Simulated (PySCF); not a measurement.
**NMR shielding calculation of C$_{5}$H$_{8}$**

C$_{5}$H$_{8}$, SMILES CCC1C=C1, computed with GIAO PBE0/6-311G** NMR shielding, non-relativistic, gas phase (PySCF 2.14.0).

The geometry comes from this level: GFN2-xTB. It belongs to a series of runs on one base structure; here: PBE0/6-311G**; grid level 1. Figures and captions count atoms from 1; the log counts them from 0 in places.

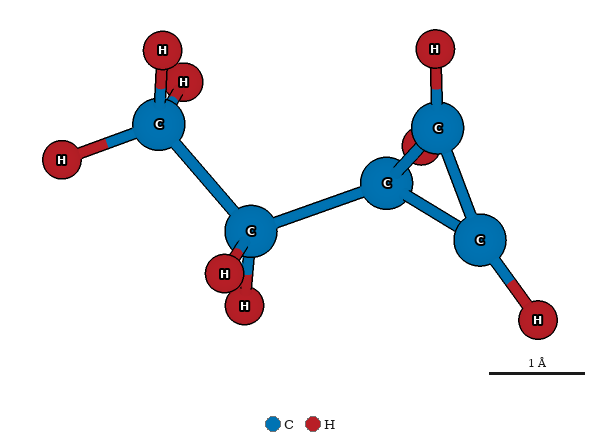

Figure 1. The structure as given in the input (ball-and-stick view, seen at a tilt).

Key numbers:

| quantity | value |
| --- | --- |
| outcome | converged |
| total energy | −195.054700 hartree |
| HOMO | −7.08 eV |
| LUMO | 0.23 eV |
| dipole moment | 0.41 D |
| isotropic shielding, C | 63.5 to 175.8 ppm |
| isotropic shielding, H | 24.4 to 31.6 ppm |
| hardware | 1 CPU thread, shared host |
| wall time | 6.4 s |
| peak memory | 0.71 GiB |

Settings chosen away from the usual ones: PBE0/6-311G**; grid level 1.

Input:
```
{"job": {"kind": "nmr", "xc": "PBE0", "basis": "6-311G**", "pop": false, "grid": 1}, "charge": 0, "multiplicity": 1}
C      1.703012    -0.115049     0.419029
C      0.600450     0.084380    -0.617297
C     -0.727457    -0.452545    -0.119638
C     -1.635078     0.401735     0.716386
C     -2.022278     0.197685    -0.507027
H      2.652443     0.267435     0.051367
H      1.822623    -1.172330     0.644857
H      1.453479     0.405571     1.340762
H      0.878159    -0.428570    -1.542579
H      0.496023     1.148496    -0.842765
H     -0.714036    -1.526950     0.058836
H     -1.787559     0.843375     1.670203
H     -2.724170     0.347253    -1.289861
```

The first line tells a small driver script what to run in PySCF; the rest is the geometry in Å.

Run as:
```bash
OMP_NUM_THREADS=1 python <driver script> task.json out
```

What the program printed:
```
final grid: 45680 points
cycle   1  E = -195.0146368962  dE =  6.221e-01  |g| = 3.756e-01  |ddm| = 2.681e+00
cycle   2  E = -195.0103301485  dE =  4.307e-03  |g| = 4.099e-01  |ddm| = 6.892e-01
cycle   3  E = -195.0543280454  dE = -4.400e-02  |g| = 3.959e-02  |ddm| = 3.686e-01
cycle   4  E = -195.0545397925  dE = -2.117e-04  |g| = 2.557e-02  |ddm| = 4.832e-02
cycle   5  E = -195.0546896816  dE = -1.499e-04  |g| = 6.296e-03  |ddm| = 2.200e-02
cycle   6  E = -195.0546977638  dE = -8.082e-06  |g| = 2.637e-03  |ddm| = 5.442e-03
cycle   7  E = -195.0546994773  dE = -1.713e-06  |g| = 3.192e-04  |ddm| = 2.056e-03
cycle   8  E = -195.0546995011  dE = -2.380e-08  |g| = 9.087e-05  |ddm| = 3.753e-04
cycle   9  E = -195.0546995031  dE = -1.978e-09  |g| = 2.315e-05  |ddm| = 9.607e-05
cycle  10  E = -195.0546995032  dE = -1.324e-10  |g| = 3.712e-06  |ddm| = 2.550e-05
converged SCF energy = -195.0546995032

GIAO shielding tensors (ppm)
atom      isotropic    diamagn.    paramagn.     s11        s22        s33       span
  0 C      175.808     245.135     -69.328    165.114    172.406    189.903     24.789
  1 C      152.957     243.670     -90.713    128.096    154.130    176.646     48.549
  2 C      167.921     243.239     -75.317    120.989    137.012    245.763    124.774
  3 C       64.872     254.954    -190.082    -76.694     82.025    189.284    265.979
  4 C       63.506     257.526    -194.020    -78.661     82.633    186.546    265.207
  5 H       30.991      29.407       1.584     26.552     28.442     37.979     11.427
  6 H       31.065      29.936       1.129     27.573     29.046     36.576      9.003
  7 H       31.055      30.266       0.790     26.847     29.850     36.469      9.623
  8 H       29.913      30.659      -0.746     25.341     29.674     34.725      9.384
  9 H       31.598      31.236       0.362     27.478     31.121     36.194      8.716
 10 H       30.411      30.607      -0.196     24.464     28.154     38.615     14.151
 11 H       24.444      31.529      -7.085     20.706     26.040     26.586      5.881
 12 H       24.526      31.895      -7.369     20.791     26.202     26.586      5.795
```

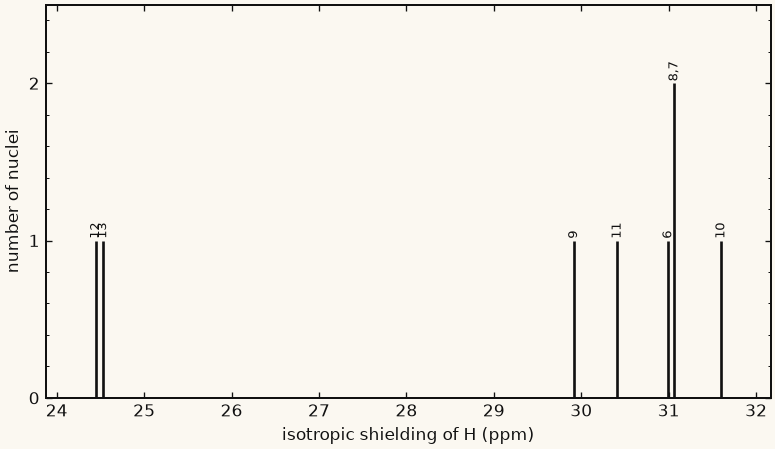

Figure 2. Isotropic shieldings of the hydrogen nuclei in this fixed geometry, labelled by atom number; shielding grows to the right, so chemical shift grows to the left. The least shielded is H12 (24.4 ppm), the most shielded H10 (31.6 ppm).

Hardware: one thread of Intel Xeon Platinum 8488C. The machine was shared with other jobs.
